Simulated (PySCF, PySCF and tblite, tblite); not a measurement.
# C₅H₁₂GeN₂S: conformers and averaged spectra, part 3 of 3

PySCF and tblite. Atoms count from 0. Earlier steps stand in the parts before.

### Step 10. Boltzmann average: properties at wB97X-D/pcSseg-1 in tetrahydrofuran

What the job is given:

```
{"job": {"study": "conf", "smiles": "C[S][Ge@@H]1[NH][C@@H]2CC[N]1C2", "search": {"seed": 8519, "n_embed": 60, "ff_keep": 14, "window": 3.0, "nmax": 4, "temps": [250, 273.15, 298.15, 323.15, 373.15], "t_ref": 298.15, "order": 0.001}, "level": {"nmr": {"xc": "wB97X-D", "basis": "pcSseg-1", "solvent": "tetrahydrofuran"}, "sp": {"xc": "PBE0", "basis": "def2-SVP", "solvent": "tetrahydrofuran"}}, "kind": "conf"}, "charge": 0, "multiplicity": 1}
C      3.633620     0.258294    -0.337095
S      2.224723     0.862941    -1.323797
Ge     0.701070    -0.656008    -0.724559
N     -0.919758    -0.685315    -1.621367
C     -1.917049    -0.388551    -0.594704
C     -1.820018     1.054629    -0.074074
C     -0.714179     0.946833     1.004036
N     -0.206083    -0.425661     0.939754
C     -1.425597    -1.162307     0.626754
H      4.502203     0.805984    -0.686274
H      3.459216     0.461187     0.714198
H      3.770954    -0.806396    -0.502597
H      1.332468    -2.050183    -0.740864
H     -1.039465    -0.119205    -2.450742
H     -2.911539    -0.667641    -0.947654
H     -1.541077     1.742100    -0.873694
H     -2.767029     1.380374     0.355489
H      0.095215     1.665573     0.857823
H     -1.132790     1.104416     2.003195
H     -1.213206    -2.205871     0.397189
H     -2.120601    -1.098249     1.465894
```

The log of the run:

```text
conformer  sym    E(xTB)   E(DFT)   G(298.15 K)  weight  dipole/D
    1     C1      0.000    0.000    0.000   0.4349    0.533
    2     C1      2.077    0.507    0.141   0.3429    1.720
    3     C1      1.620    0.120    0.398   0.2221    2.992

mean shielding (ppm) by class
class atoms           250 K   273.15 K   298.15 K   323.15 K   373.15 K
  0 C  0            174.166     174.17    174.173    174.176    174.182
  1 S  1             672.97    672.941    672.913    672.888    672.845
  2 Ge 2            1224.38   1224.288   1224.201   1224.125   1223.997
  3 N  3            212.526    212.618    212.708    212.792    212.944
  4 C  4            129.687    129.693      129.7    129.706    129.716
  5 C  5            147.243    147.247    147.252    147.256    147.264
  6 C  6             137.85     137.85     137.85     137.85     137.85
  7 N  7            200.704    200.696    200.686    200.676    200.654
  8 C  8            123.562    123.533    123.504    123.478    123.431
  9 H  9,10,11       29.543     29.543     29.542     29.541      29.54
 10 H  12            25.818     25.816     25.813     25.811     25.807
 11 H  13            30.845      30.84     30.835     30.831     30.825
 12 H  14            28.342     28.343     28.343     28.344     28.345
 13 H  15            30.578     30.576     30.575     30.573      30.57
 14 H  16            30.031      30.03     30.029     30.028     30.027
 15 H  17            28.481     28.483     28.485     28.487      28.49
 16 H  18            28.898     28.898     28.899       28.9     28.901
 17 H  19            29.093     29.095     29.098       29.1     29.104
 18 H  20            29.319      29.32     29.321     29.321     29.323
```

It took 5.2 min on 1 thread of INTEL XEON PLATINUM 8581C at 2.10GHz, shared host. This counts the runs that the step sums up.

The search (ETKDG and KDG, UFF, GFN2-xTB) embedded 60 structures, kept 4 distinct ones after the force field and 3 after xTB; 3 were carried on (window 3.0 kcal/mol at the search's own energies). Energies: PBE0/def2-SVP in tetrahydrofuran with D3(BJ).

The conformers at 298 K:

```csv
no.,group,mirror pair,ΔE xTB,ΔE DFT,ΔG,weight (%),μ (D),C0–S1–Ge2–N3 (°),"A, B, C (GHz)"
1,C1,no,0.00,0.00,0.00,43.5,0.53,-172,"2.18, 0.77, 0.74"
2,C1,no,2.08,0.51,0.14,34.3,1.72,178,"2.11, 0.80, 0.76"
3,C1,no,1.62,0.12,0.40,22.2,2.99,26,"1.83, 0.89, 0.79"
```

Energies in kcal/mol. ΔG holds xTB vibrations and rotation, symmetry numbers and mirror pairs.

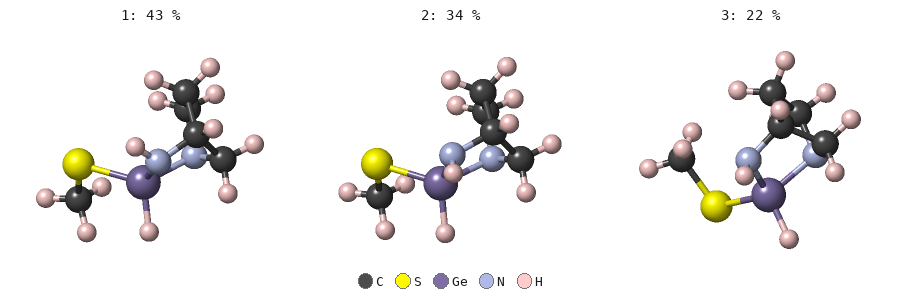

Conformers, most populated first.

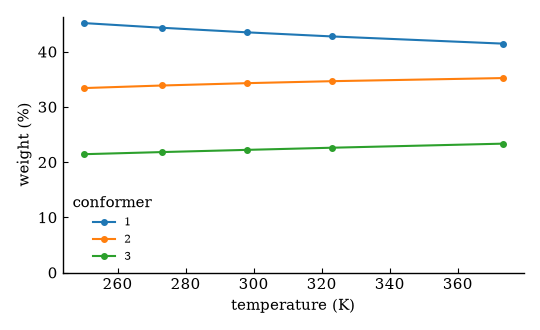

Weights against temperature.

Other ways of weighting, at the same temperature:

```csv
scheme,1,2,3,mean μ (D)
DFT free energy,43,34,22,1.49
"DFT energy, symmetry counted",45,19,36,1.65
DFT energy alone,45,19,36,1.65
"xTB energy, symmetry counted",91,3,6,0.71
xTB free energy,91,5,4,0.68
lowest conformer only,100,0,0,0.53
equal weights,33,33,33,1.75
```

Shifts against references run at the same level (1H TMS 31.81, 13C TMS 187.8 ppm of shielding), by class of atoms, at 298 K:

```csv
atoms,environment,no. 1,no. 2,no. 3,average
C8,sp3 CH2 bonded to N,62.4,65.3,66.5,64.3
C4,sp3 CH bonded to N,58.6,57.9,57.7,58.1
C6,sp3 CH2 bonded to N,50.0,49.8,50.2,50.0
C5,sp3 CH2 in a ring,40.8,40.7,39.9,40.6
C0,methyl carbon bonded to S,13.9,13.4,13.6,13.7
H12,"hydrogen on a germanium bonded to 2 N, S, in a 5-membered ring",5.81,6.22,6.01,6.00
H14,hydrogen on an sp3 CH bonded to N,3.50,3.44,3.43,3.47
H17,hydrogen on an sp3 CH2 bonded to N,3.45,3.32,3.10,3.32
H18,hydrogen on an sp3 CH2 bonded to N,2.96,2.84,2.92,2.91
H19,hydrogen on an sp3 CH2 bonded to N,2.89,2.53,2.65,2.71
H20,hydrogen on an sp3 CH2 bonded to N,2.55,2.45,2.43,2.49
"H9, H10, H11",hydrogen on a methyl carbon bonded to S,2.24,2.21,2.42,2.27
H16,hydrogen on an sp3 CH2 in a ring,1.70,1.86,1.81,1.78
H15,hydrogen on an sp3 CH2 in a ring,1.12,1.30,1.36,1.23
H13,"hydrogen on a nitrogen bonded to C, Ge, in a 5-membered ring",0.64,1.40,0.96,0.97
S1,"sulfur bonded to C, Ge",675 (σ),671 (σ),672 (σ),673 (σ)
Ge2,"germanium bonded to 2 N, S, H, in a 5-membered ring",1231 (σ),1216 (σ),1224 (σ),1224 (σ)
N7,"nitrogen bonded to 2 C, Ge, in a 5-membered ring",201.0 (σ),203.0 (σ),196.5 (σ),200.7 (σ)
N3,"nitrogen bonded to C, Ge, H, in a 5-membered ring",207.0 (σ),213.7 (σ),222.4 (σ),212.7 (σ)
```

Effective distances for nuclear Overhauser effects, ⟨r⁻⁶⟩^(−1/6) over all pairs of two classes (Å): H15···H16 1.77; H17···H18 1.77; H19···H20 1.79; H16···H18 2.34; H13···H14 2.36; H15···H17 2.38; H14···H16 2.43; H18···H20 2.46.

### Step 11. Shieldings, conformer 1: wB97X-D/pcSseg-1 in tetrahydrofuran

What the job is given:

```
{"job": {"xc": "wB97X-D", "basis": "pcSseg-1", "solvent": "tetrahydrofuran", "scf": {"max_cycle": 5}, "kind": "nmr", "pop": false}, "charge": 0, "multiplicity": 1}
C      3.633620     0.258294    -0.337095
S      2.224723     0.862941    -1.323797
Ge     0.701070    -0.656008    -0.724559
N     -0.919758    -0.685315    -1.621367
C     -1.917049    -0.388551    -0.594704
C     -1.820018     1.054629    -0.074074
C     -0.714179     0.946833     1.004036
N     -0.206083    -0.425661     0.939754
C     -1.425597    -1.162307     0.626754
H      4.502203     0.805984    -0.686274
H      3.459216     0.461187     0.714198
H      3.770954    -0.806396    -0.502597
H      1.332468    -2.050183    -0.740864
H     -1.039465    -0.119205    -2.450742
H     -2.911539    -0.667641    -0.947654
H     -1.541077     1.742100    -0.873694
H     -2.767029     1.380374     0.355489
H      0.095215     1.665573     0.857823
H     -1.132790     1.104416     2.003195
H     -1.213206    -2.205871     0.397189
H     -2.120601    -1.098249     1.465894
```

The log of the run:

```text
final grid: 167272 points
cycle   1  E = -2782.0625158711  dE =  8.558e-01  |g| = 9.512e-01  |ddm| = 4.273e+00
cycle   2  E = -2782.0755487165  dE = -1.303e-02  |g| = 9.093e-01  |ddm| = 1.130e+00
cycle   3  E = -2782.1640398392  dE = -8.849e-02  |g| = 7.948e-02  |ddm| = 5.741e-01
cycle   4  E = -2782.1649638682  dE = -9.240e-04  |g| = 2.809e-02  |ddm| = 8.376e-02
cycle   5  E = -2782.1651355250  dE = -1.717e-04  |g| = 8.925e-03  |ddm| = 3.424e-02
SCF not converged, last energy = -2782.1651355250
```

Wall time 22 s (1 thread of INTEL XEON PLATINUM 8581C at 2.10GHz, shared host); peak memory 1.2 GiB.

Why it failed: The cap of 5 cycles ended the SCF at a gradient of 8.9e-03. Cure: raise the cap. Numbers from the part that failed are no properties of the molecule.

### Step 12. Shieldings, conformer 2: wB97X-D/pcSseg-1 in tetrahydrofuran

What the job is given:

```
{"job": {"xc": "wB97X-D", "basis": "pcSseg-1", "solvent": "tetrahydrofuran", "scf": {"max_cycle": 5}, "kind": "nmr", "pop": false}, "charge": 0, "multiplicity": 1}
C      3.390215     0.521314    -0.967524
S      1.930455    -0.157029    -1.833568
Ge     0.805319    -0.863537    -0.061109
N     -0.841808    -1.606146    -0.515782
C     -1.814949    -0.792334     0.218435
C     -1.923181     0.562587    -0.493838
C     -0.779192     1.377669     0.152294
N     -0.062281     0.448660     1.027567
C     -1.165142    -0.358447     1.537388
H      4.090743     0.815753    -1.741134
H      3.100929     1.383960    -0.375798
H      3.833401    -0.242091    -0.334688
H      1.745501    -1.677632     0.854485
H     -0.972982    -2.597123    -0.365639
H     -2.764302    -1.318549     0.316492
H     -1.773014     0.434759    -1.564533
H     -2.894510     1.022631    -0.317278
H     -0.102846     1.815212    -0.584442
H     -1.179218     2.185913     0.773117
H     -0.803622    -1.200166     2.130958
H     -1.828436     0.261538     2.144125
```

The log of the run:

```text
final grid: 167272 points
cycle   1  E = -2782.0605119327  dE =  8.455e-01  |g| = 9.538e-01  |ddm| = 4.279e+00
cycle   2  E = -2782.0733399392  dE = -1.283e-02  |g| = 9.141e-01  |ddm| = 1.149e+00
cycle   3  E = -2782.1633859794  dE = -9.005e-02  |g| = 7.913e-02  |ddm| = 5.822e-01
cycle   4  E = -2782.1643107769  dE = -9.248e-04  |g| = 2.822e-02  |ddm| = 8.460e-02
cycle   5  E = -2782.1644836827  dE = -1.729e-04  |g| = 8.946e-03  |ddm| = 3.456e-02
SCF not converged, last energy = -2782.1644836827
```

Run time: 21 s. Hardware: 1 thread of INTEL XEON PLATINUM 8581C at 2.10GHz, shared host; peak memory 1.2 GiB.

**What went wrong.** The cap of 5 cycles ended the SCF at a gradient of 8.9e-03. Cure: raise the cap. Numbers from the part that failed are no properties of the molecule.

### Step 13. The ensemble: properties at wB97X-D/pcSseg-1 in tetrahydrofuran (faulty)

Changed since step 10:

```diff
@@ -1,2 +1,2 @@
-{"job": {"study": "conf", "smiles": "C[S][Ge@@H]1[NH][C@@H]2CC[N]1C2", "search": {"seed": 8519, "n_embed": 60, "ff_keep": 14, "window": 3.0, "nmax": 4, "temps": [250, 273.15, 298.15, 323.15, 373.15], "t_ref": 298.15, "order": 0.001}, "level": {"nmr": {"xc": "wB97X-D", "basis": "pcSseg-1", "solvent": "tetrahydrofuran"}, "sp": {"xc": "PBE0", "basis": "def2-SVP", "solvent": "tetrahydrofuran"}}, "kind": "conf"}, "charge": 0, "multiplicity": 1}
+{"job": {"study": "conf", "smiles": "C[S][Ge@@H]1[NH][C@@H]2CC[N]1C2", "search": {"seed": 8519, "n_embed": 60, "ff_keep": 14, "window": 3.0, "nmax": 4, "temps": [250, 273.15, 298.15, 323.15, 373.15], "t_ref": 298.15, "order": 0.001}, "level": {"nmr": {"xc": "wB97X-D", "basis": "pcSseg-1", "solvent": "tetrahydrofuran", "scf": {"max_cycle": 5}}, "sp": {"xc": "PBE0", "basis": "def2-SVP", "solvent": "tetrahydrofuran"}, "change": "too few SCF cycles", "top": 3}, "kind": "conf"}, "charge": 0, "multiplicity": 1}
 C      3.633620     0.258294    -0.337095
```

The log of the run:

```text
no average
```

Wall time 43 s (1 thread of INTEL XEON PLATINUM 8581C at 2.10GHz, shared host). This counts the runs that the step sums up.

No conformer has a converged result at this level, so there is no average. The input was wrong on purpose: too few SCF cycles.

### Step 14. Outcome

What follows sums up all 3 parts.

| quantity | value |
| --- | --- |
| conformers | 3; the first in weight is no. 1 (C1), 43 % at 298 K |
| root-mean-square dipole | 1.77 D |
| averaged 13C shifts (wB97X-D/pcSseg-1 in tetrahydrofuran) | 64.3, 58.1, 50.0, 40.6, 13.7 ppm |
| averaged 1H shifts (wB97X-D/pcSseg-1 in tetrahydrofuran) | 6.00, 3.47, 3.32, 2.91, 2.71, 2.49, 2.27, 1.78, 1.23, 0.97 ppm |
| stages that failed or stayed incomplete | 3 |

What this shows: At 298 K conformer 1 holds 43 % of the ensemble (45 % at 250 K, 41 % at 373 K). Among conformers over 5 %, H13 differs by 0.76 ppm, while the average moves by 0.02 ppm from 250 to 373 K. Protons on O, N, S or Se exchange and bind to solvent, so their values hold for the lone molecule only. Spin-orbit coupling is left out, which matters at and beside the heavy atoms.

Hardware for the timed runs behind this: one thread of Intel Xeon Platinum 8581C. The machines were shared with other jobs.
